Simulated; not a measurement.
# A frame of liquid K2CO3 from 1100 K (108 atoms): where an added charge goes, part 2 of 3

Aim: add and remove one electron in a frame of liquid K2CO3 from 1100 K (108 atoms), with atoms held and relaxed, and read trapping energy and localisation.

Kohn-Sham DFT, PBE, PAW (set soft_2), plane waves.

The cell: 18 C, 54 O and 36 K. The starting topology of bonds comes from the classical model. Sampling is at Γ alone, for a cell whose shortest periodic width is 13 Å. The liquid is relaxed first.

So far. Step 2 (Single point at the start): The r.m.s. force at the start is 2.4 eV/Å. Step 3 (Relaxation): The relaxation converged after 79 steps, 22.3 eV below its start, with a largest force component of 0.019 eV/Å.

### Step 4. Single point at the relaxed geometry

The electronic structure is read at the final geometry, in a run of its own.

input.yaml reads:

```yaml
crystal:
  lattice:
    - [12.89176, 0.0, 0.0]
    - [0.0, 12.89176, 0.0]
    - [0.0, 0.0, 12.89176]
  atoms:
    - { symbol: C, position: [0.25447, 0.39506, 0.65201] }
    - { symbol: O, position: [0.16402, 0.35084, 0.65113] }
    - { symbol: O, position: [0.3396, 0.34084, 0.64584] }
    - { symbol: O, position: [0.2613, 0.49566, 0.66215] }
    - { symbol: C, position: [0.95581, 0.5542, 0.0586] }
    - { symbol: O, position: [0.99925, 0.63506, 0.10116] }
    [... 96 atom lines left out ...]
    - { symbol: K, position: [0.85914, 0.6477, 0.26062] }
    - { symbol: K, position: [0.03573, 0.74268, 0.92188] }
    - { symbol: K, position: [0.61214, 0.60472, 0.37647] }
    - { symbol: K, position: [0.29075, 0.20906, 0.19359] }
    - { symbol: K, position: [0.71041, 0.37316, 0.11736] }
    - { symbol: K, position: [0.25423, 0.19385, 0.76194] }
kpoints:
  mp_grid: { grid: [1, 1, 1] }
hamiltonian:
  xc: pbe
scf:
  occupations: { method: fixed }
output:
  forces: true
  stress: true
  populations: true
  dos:
    method: { smearing: { sigma: 0.15 } }
    de: 0.1
    projected: { site_lists: { C: [C], K: [K], O: [O] } }
  eigenvalues: true
  write_density: true
  write_potential: true
  volumetric_format: npy
```

Command:

```console
> dft run input.yaml --threads 4 --pin off --max-ram 8192MiB --backend cpu --events-out ev --progress --plain --runs-dir out
```

Numbers of over 12 decimals in the logs are rounded to 6 here.

Log:

```text
[...]
Crystal: 108 atoms, lattice volume = 2142.578 Å³
Basis set: ecut = 420 eV, 41923 PW (Γ), exchange–correlation on 180×180×180 points (8 copies of the dense FFT grid, shifted against one another)
Bands: 468, of which v1, the nominal top of the filled ones, is band 360 counted from 1 (359 counted from 0)
Symmetry: 1 space group operations
[...]
k-points: 1
[...]
SCF iter   1: F=—  HF=-90572.418745 eV  |F-HF|=—  |Δ(HF+E_count)|=         —  Δρ=1.55e-3  dr2=7.62e-2  ethr=1.77e-3  ⟨swp⟩=5.0  Hψ=1631  notcnv=0  defer=106
[...]
SCF iter  10: F=-90572.435358 eV  HF=-90572.435358 eV  |F-HF|=6.20e-9  |Δ(HF+E_count)|=   3.39e-8  Δρ=7.24e-7  dr2=1.52e-8  ethr=1.39e-11  ⟨swp⟩=21.0  Hψ=4381  notcnv=0
SCF 1 converged in 10 iterations: F = -90572.435358 eV  dr2 = 1.52e-8
[...]
WARN: The input density's exchange-correlation potential varies sharply where the density is thin. Do not read a vacuum level from v_tot or v_xc, or from such a field of the output density. On a cell that repeats whose density bears no net charge and no dipole along the vacuum's axis use v_es (v_loc + v_h of the components); [...]
SCF converged after 10 iterations
Free energy (F): -90572.435358 eV
[...]
Internal energy: -90572.435358 eV  (E = F + TS)
E sigma→0 (E₀):  -90572.435358 eV
Fermi energy:    2.646481 eV
[...]
--- Forces (eV/Å), atoms counted from 1 ---
  atom   1  C      0.00511824    -0.00079525    -0.00281620
  atom   2  O     -0.00579358    -0.00319596    -0.00190703
  atom   3  O     -0.00201778     0.00154445    -0.00367456
  atom   4  O      0.00026217    -0.00056637    -0.00363908
  atom   5  C     -0.00328832     0.00191722    -0.00467045
  atom   6  O      0.00100872    -0.00041258    -0.00084809
  atom   7  O      0.00327478     0.00079698     0.00002169
  atom   8  O     -0.00011038     0.00205701     0.00536721
  atom   9  C     -0.00080309     0.00742747    -0.00484036
  atom  10  O     -0.00115409    -0.00294772    -0.00021505
  atom  11  O      0.00760553    -0.00287154     0.00269751
  atom  12  O     -0.00047541    -0.00528736     0.00600486
  atom  13  C      0.00300743     0.00396986    -0.00287323
  atom  14  O      0.00237852    -0.00284887     0.00248783
[...]
atom 107  K     -0.00208398     0.00250100     0.00039865
  atom 108  K      0.00216963     0.00155042    -0.00107871
  max |Σ_I F_I| component: 4.67e-5 eV/Å
--- Stress (GPa, compression-positive) ---
       -0.720166       0.216380       0.220376
        0.216380      -0.732326      -0.018913
        0.220376      -0.018913      -0.443879
  P = ⅓ Tr σ = -0.6321 GPa (-6.321 kbar)
--- Band table (eV) ---
[...]
--- Löwdin populations: 108 sites ---
  site symbol       q [e]
     0      C      3.3567
     1      O      6.6614
     2      O      6.6718
[...]
107      K      8.1547
  spilling = 0.007817 (of n_electrons = 720.000000)
```

Elapsed: 48 s, on 4 threads of Arm Neoverse V1, shared host; peak memory 2.9 GiB.

The program notes that the exchange-correlation potential is rough where the density is thin.

Numbers from this run:

```yaml
free_energy: -90572.4354 eV
free_energy_per_atom: -838.6337 eV/atom
scf_cycles: 10
pressure: -0.6321 GPa
r_m_s_force_component: 0.00427 eV/Å
longest_force: 0.0232 eV/Å
fermi_energy: 2.646 eV
spacing_of_highest_filled_and_lowest_empty_level: 2.833 eV
spilling_of_the_projection: 0.007817
```

Löwdin charges by element and coordination (they lack the spilled electrons, 0.052 e an atom on average):

```csv
element,coordination,atoms,mean charge (e),spread,least,most
C,all,18,0.640,0.0082,0.622,0.655
K,all,36,0.847,0.0092,0.831,0.872
K,4,1,0.858,0,0.858,0.858
K,5,6,0.858,0.0091,0.848,0.872
K,6,14,0.845,0.0057,0.836,0.856
K,7,15,0.844,0.0084,0.831,0.857
O,all,54,-0.674,0.0134,-0.701,-0.645
O,4,9,-0.664,0.0125,-0.679,-0.645
O,5,29,-0.674,0.0115,-0.699,-0.649
O,6,16,-0.679,0.014,-0.701,-0.658
```

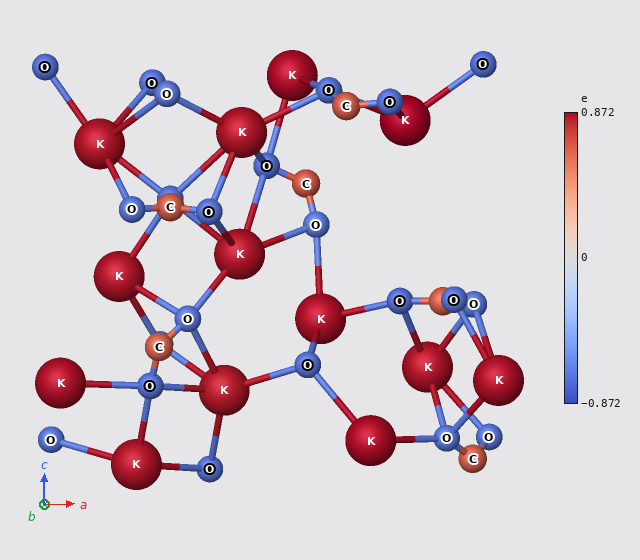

Atoms coloured by Löwdin charge. Drawn is a slice 4 Å thick, seen along the normal of the ac plane.

States in the cell by windows of 1 eV, zero at the Fermi level; the larger projections on atomic orbitals stand beside the total:

```csv
from (eV),to (eV),total,O p,K s,C p,O s,K p
-18,-17,0.7,0.0,0.0,0.2,0.5,0.0
-17,-14,0.0,0.0,0.0,0.0,0.0,0.0
-14,-13,6.6,0.0,0.0,0.0,0.0,6.5
-13,-12,204.6,1.9,0.5,0.3,0.3,201.4
-12,-11,4.8,0.0,0.0,0.0,0.0,4.8
-11,-8,0.0,0.0,0.0,0.0,0.0,0.0
-8,-7,35.4,19.1,0.9,0.0,10.6,0.5
-7,-6,1.5,0.9,0.0,0.2,0.3,0.0
-6,-5,107.0,67.5,1.0,25.1,10.8,1.0
-5,-4,0.1,0.0,0.0,0.0,0.0,0.0
-4,-3,0.0,0.0,0.0,0.0,0.0,0.0
-3,-2,14.1,13.1,0.6,0.0,0.0,0.1
-2,-1,129.9,125.2,1.5,0.1,0.1,0.7
-1,0,31.4,30.9,0.0,0.0,0.0,0.1
0,1,4.6,4.5,0.0,0.0,0.0,0.0
1,2,0.0,0.0,0.0,0.0,0.0,0.0
2,3,1.8,0.0,1.5,0.0,0.2,0.0
3,4,7.7,0.3,5.8,0.1,0.4,0.1
4,5,22.2,1.8,12.8,2.1,0.9,0.1
```

With fixed occupations the program's Fermi level is the highest filled level; weight inside the gap is the broadening of levels at its edges.

Between -26 and -18 eV lie 107 more states.

The stored curve holds about 648 of the 720 electrons; the rest, give or take the few that broadening carries across the Fermi level, lie in deeper levels below its range.

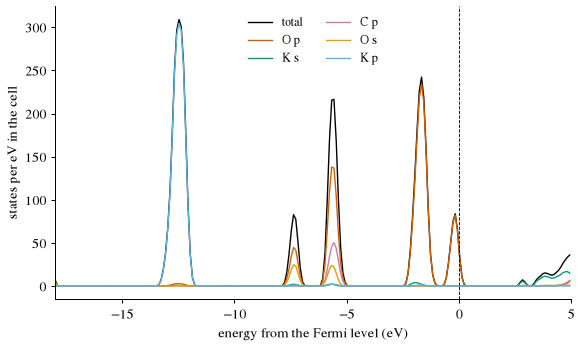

Total and projected density of states, with the broadening of the input.

The levels nearest the highest filled one (over half full), pooled over k-points and spins:

```csv
level less the highest filled one (eV),occupation
-0.142,2
-0.124,2
-0.0958,2
-0.0594,2
-0.0142,2
0,2
2.83,0
3.49,0
3.69,0
3.81,0
3.94,0
4.08,0
```

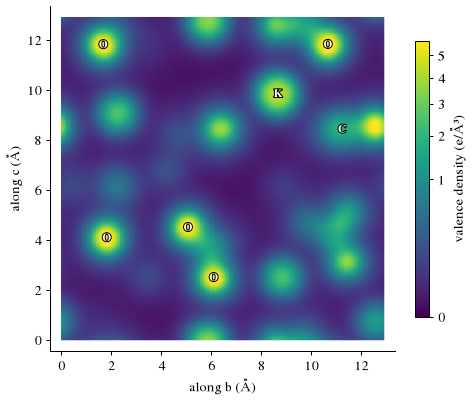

Valence density in the bc plane at fractional x = 0.244, with atoms of C and O and K within 0.2 Å of it. It is the smooth field of the valence electrons, not physical close to the nuclei. The map starts off the cell's origin, so that atoms lie inside it. The colour scale is stretched toward low values.

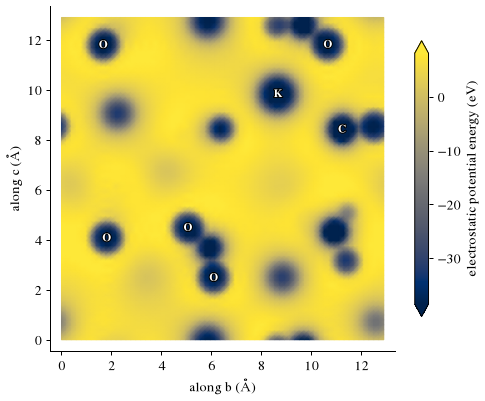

Electrostatic potential energy in the bc plane at fractional x = 0.244, with atoms of C and O and K within 0.2 Å of it. With pseudopotentials it is smooth inside the atoms' cores, unlike the true potential. The map starts off the cell's origin, so that atoms lie inside it.

The highest filled and lowest empty levels differ by 2.83 eV (at Γ alone); a semilocal functional tends to put such gaps too low. In a disordered cell it changes from sample to sample and from frame to frame. Mean Löwdin charges: C +0.64, K +0.85, O -0.67 e (they miss 0.78 % of the electrons, so they add up to more than the cell's charge). The largest share in the top eV of filled states is O p (100 % of the projected weight), and in the lowest eV of empty states K s (86 % of the projected weight).

### Step 5. An extra electron, atoms held

The electron count changes by one with the atoms held: a vertical process, on a uniform background, with spin and a narrow Fermi–Dirac smearing. Its energy against the neutral cell hangs on the program's zero of potential.

input.yaml reads:

```yaml
crystal:
  lattice:
    - [12.89176, 0.0, 0.0]
    - [0.0, 12.89176, 0.0]
    - [0.0, 0.0, 12.89176]
  atoms:
    [... the 108 atom lines of step 4 ...]
total_charge: -1
kpoints:
  mp_grid: { grid: [1, 1, 1] }
hamiltonian:
  xc: pbe
scf:
  occupations: { method: fermi_dirac, width: 0.01 }
  lower_state_search: "off"
output:
  forces: true
  stress: true
  populations: true
  dos:
    method: { smearing: { sigma: 0.08 } }
    de: 0.1
    projected: { site_lists: { C: [C], K: [K], O: [O] } }
  eigenvalues: true
  write_density: true
  write_potential: true
  volumetric_format: npy
magnetization:
  spin_polarized: true
  initial_magnetization: 1
```

Log:

```text
[...]
Crystal: 108 atoms, lattice volume = 2142.578 Å³
Basis set: ecut = 420 eV, 41923 PW (Γ), exchange–correlation on 180×180×180 points (8 copies of the dense FFT grid, shifted against one another)
Bands: 469, of which v1, the nominal top of the filled ones, is band 361 counted from 1 (360 counted from 0)
Symmetry: 1 space group operations
[...]
k-points: 1
[...]
Starting moments: Σ|m| = 1 μB on 108 of 108 sites
[...]
SCF iter   1: F=—  HF=-90609.624193 eV  |F-HF|=—  |Δ(HF+E_count)|=         —  Δρ=3.09e-2 (↑3.09e-2 ↓3.09e-2)  dr2=1.23e2  dr2_m=6.58e-3  M=1.000 μB ∫|m|=1.007 μB  β_m=1.00  ethr=3.10e-3  ⟨swp⟩=6.0  Hψ=3672  notcnv=0  defer=174
[...]
spin=Collinear: Resta preconditioning applied to the charge; magnetization (m = ρ↑ − ρ↓) channel mixes plain (no charge-response kernel on spin).
SCF iter   2: F=—  HF=-90582.353798 eV  |F-HF|=—  |Δ(HF+E_count)|=         —  Δρ=1.97e-2 (↑1.97e-2 ↓1.97e-2)  dr2=4.71e1  dr2_m=1.70e-4  M=0.995 μB ∫|m|=1.019 μB  β_m=0.30  ethr=3.10e-3  ⟨swp⟩=2.0  Hψ=1632  notcnv=0  defer=206
[...]
SCF iter  15: F=—  HF=-90566.984066 eV  |F-HF|=—  |Δ(HF+E_count)|=   8.11e-5  Δρ=1.94e-5 (↑1.94e-5 ↓1.85e-5)  dr2=7.66e-6  dr2_m=6.05e-6  M=0.344 μB ∫|m|=0.349 μB  β_m=0.30  ethr=2.53e-9  ⟨swp⟩=4.0  Hψ=1378  notcnv=0  defer=206
[...]
spin-set hold released at iteration 15 (site moments' squared step at or under half its running peak, from the soft ceiling on): the magnetisation degrees of freedom join the quasi-Newton model from the next iteration; the mixer history was flushed
SCF iter  16: F=—  HF=-90566.984062 eV  |F-HF|=—  |Δ(HF+E_count)|=   4.76e-6  Δρ=1.05e-5 (↑1.05e-5 ↓9.29e-6)  dr2=5.66e-6  dr2_m=1.36e-6  M=0.356 μB ∫|m|=0.360 μB  β_m=0.54  ethr=1.06e-9  ⟨swp⟩=3.0  Hψ=1277  notcnv=0  defer=206
SCF iter  17: F=—  HF=-90566.984072 eV  |F-HF|=—  |Δ(HF+E_count)|=   9.98e-6  Δρ=6.22e-6 (↑6.22e-6 ↓4.53e-6)  dr2=2.82e-6  dr2_m=4.57e-7  M=0.353 μB ∫|m|=0.357 μB  β_m=0.75  ethr=7.85e-10  ⟨swp⟩=3.5  Hψ=1369  notcnv=0  defer=206
[...]
SCF iter  22: F=-90566.984084 eV  HF=-90566.984084 eV  |F-HF|=9.72e-9  |Δ(HF+E_count)|=   1.06e-7  Δρ=6.23e-7 (↑6.23e-7 ↓5.27e-7)  dr2=2.69e-8  dr2_m=1.18e-9  M=0.330 μB ∫|m|=0.333 μB  β_m=0.83  ethr=7.15e-12  ⟨swp⟩=6.5  Hψ=5983  notcnv=0
SCF iter  23: F=-90566.984084 eV  HF=-90566.984084 eV  |F-HF|=8.88e-10  |Δ(HF+E_count)|=   9.33e-9  Δρ=2.22e-7 (↑1.98e-7 ↓2.22e-7)  dr2=4.40e-9  dr2_m=1.80e-11  M=0.329 μB ∫|m|=0.333 μB  ethr=3.73e-12  ⟨swp⟩=6.0  Hψ=5656  notcnv=0
SCF 1 converged in 23 iterations: F = -90566.984084 eV  dr2 = 4.40e-9
[...]
SCF converged after 23 iterations
Magnetization: 0.3290 μB (360.6645 up, 360.3355 down)
Absolute magnetization: 0.3330 μB (∫|ρ↑−ρ↓|, with the PAW one-centre terms)
[...]
Per-site moments (μB) at R_I (Å): [(8.973908670479615e-5, 0.535426), (0.000358212, 0.535426), (0.000194448, 0.537734), (7.56902774334513e-5, 0.538912), (0.000165351, 0.535980), [...]
Free energy (F): -90566.984084 eV
[...]
Internal energy: -90566.971324 eV  (E = F + TS)
E sigma→0 (E₀):  -90566.977704 eV
Entropy (-TS):   -0.012760 eV (-0.118 meV/atom)
Fermi energy:    5.427670 eV
[...]
Σ components = -90566.984084   (vs F -90566.984084, Δ=0.00e0)
--- Forces (eV/Å), atoms counted from 1 ---
  atom   1  C     -0.07070724    -0.03518584    -0.01845701
  atom   2  O      0.07641852     0.02667803    -0.01496521
  atom   3  O      0.02379450     0.00067303    -0.00897075
  atom   4  O      0.02669871     0.02566644    -0.00409163
[...]
atom 108  K     -0.02416254    -0.00956329    -0.00411500
  max |Σ_I F_I| component: 3.23e-5 eV/Å
--- Stress (GPa, compression-positive) ---
       -0.845321       0.220926       0.212113
        0.220927      -0.849607      -0.012503
        0.212113      -0.012502      -0.571211
  P = ⅓ Tr σ = -0.7554 GPa (-7.554 kbar)
--- Band table (eV) ---
[...]
--- Löwdin populations: 108 sites ---
  site symbol       q [e]    m [muB]
     0      C      3.3590     0.0001
     1      O      6.6604     0.0009
     2      O      6.6746     0.0005
[...]
107      K      8.1714     0.0045
  spilling = 0.007909 (of n_electrons = 721.000000)
```

Run time: 2.8 min. Hardware: 4 threads; peak memory 5 GiB; 11 min of CPU time.

An extra electron, atoms held: the energy stands 5.45 eV above that of the reference, with a moment of 0.33 μB. An odd electron should give 1 μB; this run ended with the carrier shared between both spins.

The levels nearest the highest filled one (over half full), pooled over k-points and spins:

```csv
level less the highest filled one (eV),occupation
-2.86,1
-2.83,1
-2.83,1
0,0.665
0.0137,0.335
0.616,0
0.676,0
0.855,0
```

### Step 6. An extra electron, atoms relaxed

The atoms now respond to the charge; the energy gained comes from screening by the atoms, from trapping if the charge localises, and from any strain left in the reference.

input.yaml, the sections that differ from step 5:

```yaml
output:
  forces: true
relax:
  f_tol: 0.05
  max_steps: 90
# crystal, total_charge, kpoints, hamiltonian, scf, magnetization: as in step 5
```

Log:

```text
[...]
Crystal: 108 atoms, lattice volume = 2142.578 Å³
Basis set: ecut = 420 eV, 41923 PW (Γ), exchange–correlation on 180×180×180 points (8 copies of the dense FFT grid, shifted against one another)
Bands: 469, of which v1, the nominal top of the filled ones, is band 361 counted from 1 (360 counted from 0)
Symmetry: 1 space group operations
[...]
k-points: 1
[...]
Starting moments: Σ|m| = 1 μB on 108 of 108 sites
[...]
SCF iter   1: F=—  HF=-90609.624193 eV  |F-HF|=—  |Δ(HF+E_count)|=         —  Δρ=3.09e-2 (↑3.09e-2 ↓3.09e-2)  dr2=1.23e2  dr2_m=6.58e-3  M=1.000 μB ∫|m|=1.007 μB  β_m=1.00  ethr=3.10e-3  ⟨swp⟩=6.0  Hψ=3672  notcnv=0  defer=174
[...]
SCF iter  17: F=-90566.984076 eV  HF=-90566.984072 eV  |F-HF|=3.52e-6  |Δ(HF+E_count)|=   8.65e-6  Δρ=5.75e-6 (↑5.75e-6 ↓4.14e-6)  dr2=2.64e-6  dr2_m=3.72e-7  M=0.353 μB ∫|m|=0.357 μB  ethr=6.86e-10  ⟨swp⟩=1.0  Hψ=2315  notcnv=0
SCF 1 converged in 17 iterations: F = -90566.984076 eV  dr2 = 2.64e-6
[...]
relax step   1: F+E_penalty+E_count = -90566.98407550 eV  Δ(F+E_penalty+E_count) = +0.000e0 eV  max|allowed force component| = 1.031e-1 eV/Å  Δτ_max = 0.0000 Å  (17 SCF iters, dr2 threshold 6.25e-5 eV, accepted)
[... from here on, the SCF cycles and remarks between the steps are left out ...]
relax step   2: F+E_penalty+E_count = -90566.99209034 eV  Δ(F+E_penalty+E_count) = -8.015e-3 eV  max|allowed force component| = 3.896e-1 eV/Å  Δτ_max = 0.1932 Å  (16 SCF iters, accepted)
relax step   3: F+E_penalty+E_count = -90567.01848173 eV  Δ(F+E_penalty+E_count) = -2.639e-2 eV  max|allowed force component| = 4.771e-1 eV/Å  Δτ_max = 0.0398 Å  (10 SCF iters, dr2 threshold 9.49e-6 eV, accepted)
relax step   4: F+E_penalty+E_count = -90567.09791056 eV  Δ(F+E_penalty+E_count) = -7.943e-2 eV  max|allowed force component| = 1.880e-1 eV/Å  Δτ_max = 0.2000 Å  (7 SCF iters, dr2 threshold 1.00e-4 eV, accepted)
relax step   5: F+E_penalty+E_count = -90567.09297557 eV  Δ(F+E_penalty+E_count) = +4.935e-3 eV  max|allowed force component| = 2.167e-1 eV/Å  Δτ_max = 0.2000 Å  (8 SCF iters, dr2 threshold 5.48e-6 eV, rejected (line search))
relax step   6: F+E_penalty+E_count = -90567.13147433 eV  Δ(F+E_penalty+E_count) = -3.356e-2 eV  max|allowed force component| = 6.911e-2 eV/Å  Δτ_max = 0.1000 Å  (10 SCF iters, accepted)
relax step   7: F+E_penalty+E_count = -90567.13903354 eV  Δ(F+E_penalty+E_count) = -7.559e-3 eV  max|allowed force component| = 5.810e-2 eV/Å  Δτ_max = 0.1000 Å  (10 SCF iters, accepted)
relax step   8: F+E_penalty+E_count = -90567.12167585 eV  Δ(F+E_penalty+E_count) = +1.736e-2 eV  max|allowed force component| = 7.340e-2 eV/Å  Δτ_max = 0.1500 Å  (10 SCF iters, rejected (line search))
relax step   9: F+E_penalty+E_count = -90567.14258471 eV  Δ(F+E_penalty+E_count) = -3.551e-3 eV  max|allowed force component| = 1.521e-2 eV/Å  Δτ_max = 0.0408 Å  (9 SCF iters, accepted)
SCF converged after 9 iterations
Magnetization: 1.0000 μB (361.0000 up, 360.0000 down)
Absolute magnetization: 1.0088 μB (∫|ρ↑−ρ↓|, with the PAW one-centre terms)
[...]
Per-site moments (μB) at R_I (Å): [(3.6197464838141095e-5, 0.534884), (0.000312626, 0.534884), (0.000138293, 0.538045), (7.111734439810642e-5, 0.539128), (0.000501744, 0.535306), [...]
Free energy (F): -90567.142585 eV
[...]
Internal energy: -90567.142580 eV  (E = F + TS)
E sigma→0 (E₀):  -90567.142582 eV
Entropy (-TS):   -0.000005 eV (-0.000 meV/atom)
Fermi energy:    5.172629 eV
[...]
--- Forces (eV/Å), atoms counted from 1 ---
  atom   1  C      0.00379994     0.01521006    -0.00287042
  atom   2  O     -0.00105586     0.00012546    -0.00071537
  atom   3  O      0.00362386    -0.00260040    -0.00193870
  atom   4  O      0.00145407    -0.00530708    -0.00142577
  atom   5  C     -0.00747942    -0.00271383     0.00451248
  atom   6  O     -0.00405317    -0.00409271    -0.00816507
  atom   7  O     -0.00867918    -0.00553209     0.00397831
  atom   8  O     -0.00124277    -0.00267145    -0.01082059
  atom   9  C     -0.00484185     0.00514280     0.00277908
  atom  10  O     -0.00176185    -0.00307901    -0.00342075
  atom  11  O      0.00219704     0.00315086     0.00079348
  atom  12  O     -0.00164737     0.00673143    -0.00351433
  atom  13  C      0.00404153     0.00085682    -0.00021403
  atom  14  O      0.00041883     0.00526040     0.00547537
[...]
atom 107  K      0.00362524     0.00044503     0.00363129
  atom 108  K     -0.00209593    -0.00740608    -0.00262288
  max |Σ_I F_I| component: 1.30e-4 eV/Å
--- Relaxed structure (9 steps of the walk, 7 accepted, 0 SCFs on fresh bases) ---
  F+E_penalty+E_count = -90567.14258471 eV   max|allowed force component| = 1.521e-2 eV/Å
  atoms:
    - { symbol: C, position: [0.254689, 0.393728, 0.649049] }
    - { symbol: O, position: [0.164997, 0.348269, 0.646678] }
    - { symbol: O, position: [0.340757, 0.340699, 0.644913] }
    - { symbol: O, position: [0.260109, 0.494499, 0.658738] }
[...]
- { symbol: K, position: [0.255353, 0.193615, 0.760476] }
```

Wall time 9.3 min (4 threads); peak memory 4.9 GiB; 37 min of CPU time.

The relaxation converged after 9 steps, 0.159 eV below its start, with a largest force component of 0.015 eV/Å.

An extra electron, atoms relaxed: the energy stands 5.29 eV above that of the reference, with a moment of 1.00 μB.

(Part 2 of 3 ends here.)

[Logs are printed without paths, hosts, clocks, repeated set-up lines and the standing remarks that a program may print on its own settings, such as how far it seeks lower states.]

[Hosts, paths, dates, database ids (printed as entryN), source tags and the programs' standing remarks are cut or masked in the printed files.]
